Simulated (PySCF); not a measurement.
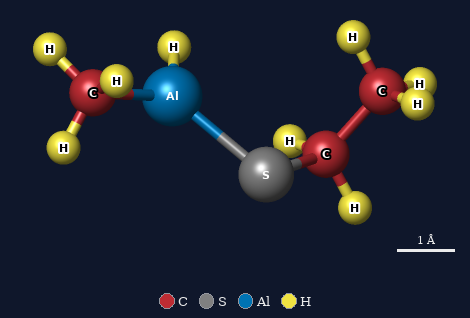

*The structure as given in the input (ball-and-stick view, seen at an oblique angle). Sticks mark near contacts.*

## NMR shielding calculation of C$_{3}$H$_{9}$AlS

System: C$_{3}$H$_{9}$AlS, SMILES CC[S][AlH][CH3].
Method: GIAO PBE0/cc-pVDZ NMR shielding, non-relativistic, gas phase (PySCF 2.14.0).

The geometry comes from this level: PBE0-D3(BJ)/def2-SVP. Figures and captions count atoms from 1; the log counts them from 0 in places.

What the program printed
```
coarse grid: 12088 points
cycle   1  E = -759.9300889567  dE =  1.119e-01  |g| = 4.241e-01  |ddm| = 6.479e+00
cycle   2  E = -759.9184136615  dE =  1.168e-02  |g| = 4.715e-01  |ddm| = 1.909e+00
cycle   3  E = -759.9834649093  dE = -6.505e-02  |g| = 2.673e-02  |ddm| = 9.735e-01
cycle   4  E = -759.9836891616  dE = -2.243e-04  |g| = 1.103e-02  |ddm| = 8.280e-02
cycle   5  E = -759.9837253319  dE = -3.617e-05  |g| = 2.713e-03  |ddm| = 2.696e-02
cycle   6  E = -759.9837273507  dE = -2.019e-06  |g| = 6.007e-04  |ddm| = 6.639e-03
final grid: 105608 points
cycle   7  E = -759.9963706237  dE = -8.668e-06  |g| = 9.044e-03  |ddm| = 5.288e-02
cycle   8  E = -759.9963549593  dE =  1.566e-05  |g| = 1.174e-02  |ddm| = 3.721e-02
cycle   9  E = -759.9963932392  dE = -3.828e-05  |g| = 5.616e-04  |ddm| = 2.115e-02
cycle  10  E = -759.9963933305  dE = -9.138e-08  |g| = 1.420e-04  |ddm| = 1.138e-03
cycle  11  E = -759.9963933356  dE = -5.018e-09  |g| = 3.361e-05  |ddm| = 2.793e-04
cycle  12  E = -759.9963933359  dE = -3.190e-10  |g| = 1.076e-05  |ddm| = 8.840e-05
```

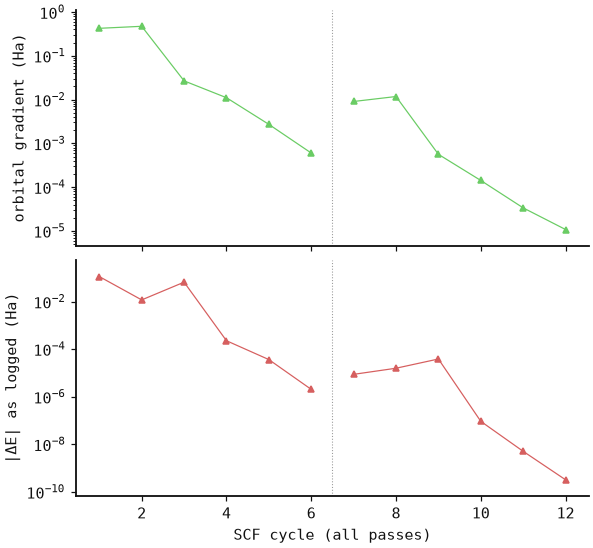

*Convergence of the self-consistent field: orbital gradient and size of the energy change against the SCF cycle. The dotted line marks the change from a coarse to the final integration grid.*

The first 6 cycles use a coarse grid, the final grid takes over at cycle 7, and the field converges after 12 cycles in all.

```
converged SCF energy = -759.9963933359

GIAO shielding tensors (ppm)
atom      isotropic    diamagn.    paramagn.     s11        s22        s33       span
  0 C      172.479     245.367     -72.888    153.605    166.414    197.417     43.812
  1 C      167.494     246.181     -78.687    149.348    165.669    187.466     38.118
  2 S      556.407    1060.642    -504.235    411.616    585.487    672.118    260.502
  3 Al     357.317     801.486    -444.169    291.056    374.341    406.554    115.498
  4 C      203.981     243.856     -39.876    195.970    207.062    208.909     12.939
  5 H       29.966      27.386       2.580     25.348     26.743     37.807     12.459
  6 H       30.444      31.784      -1.340     26.644     29.793     34.895      8.251
  7 H       30.024      29.580       0.444     26.398     28.397     35.277      8.878
  8 H       28.531      31.606      -3.075     22.910     28.185     34.498     11.588
  9 H       28.692      29.069      -0.377     22.483     27.858     35.735     13.252
 10 H       25.660      31.046      -5.386     22.441     24.611     29.929      7.488
 11 H       31.451      27.966       3.485     27.400     28.090     38.862     11.462
 12 H       31.398      28.919       2.479     26.973     29.490     37.731     10.758
 13 H       31.437      27.754       3.684     27.098     29.246     37.968     10.870
```

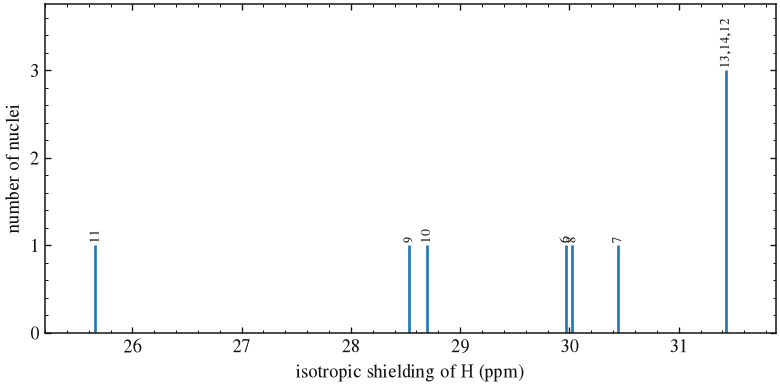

*Isotropic shieldings of the hydrogen nuclei in this fixed geometry, labelled by atom number; shielding grows to the right, so chemical shift grows to the left.*

The least shielded is H11 (25.7 ppm), the most shielded H12 (31.5 ppm).

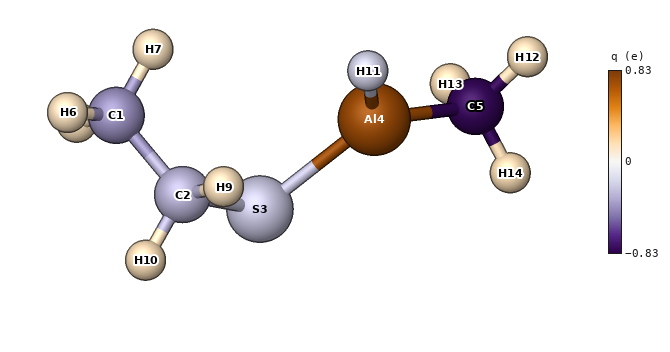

*IAO charges, as the colour of each atom (ball-and-stick view, seen at a tilt; atoms are numbered from 1 in the order of the input).*

By element: C −0.79 to −0.30, S −0.23, Al +0.74 and H −0.20 to +0.16 e.

The run was set up as follows.

Input
```
{"job": {"kind": "nmr", "xc": "PBE0", "basis": "cc-pVDZ", "pop": true}, "charge": 0, "multiplicity": 1}
C     -2.449855    -0.142275    -0.109564
C     -1.633722    -0.302221     1.156494
S     -0.046290    -1.188306     0.877603
Al     1.302166     0.451786     0.367299
C      3.147996     0.022168    -0.095667
H     -3.426010     0.318539     0.113558
H     -1.930176     0.501496    -0.836311
H     -2.629245    -1.114800    -0.591193
H     -1.431346     0.673397     1.623521
H     -2.173395    -0.908433     1.899441
H      0.679262     1.915764     0.431564
H      3.726228     0.911638    -0.391207
H      3.188820    -0.700713    -0.927271
H      3.667561    -0.447972     0.756275
```

The first line tells a small driver script what to run in PySCF; the rest is the geometry in Å.

Run as:
```bash
OMP_NUM_THREADS=1 python <driver script> task.json out
```

Summary

- outcome: converged
- total energy: −759.996393 hartree
- HOMO: −6.91 eV
- LUMO: −0.82 eV
- dipole moment: 0.97 D
- isotropic shielding, C: 167.5 to 204.0 ppm
- isotropic shielding, S: 556.4 ppm
- isotropic shielding, Al: 357.3 ppm
- isotropic shielding, H: 25.7 to 31.5 ppm
- hardware: 1 CPU thread, shared host
- wall time: 17 s
- peak memory: 0.67 GiB

Hardware: one thread of Arm Neoverse N1. The machine was shared with other jobs.
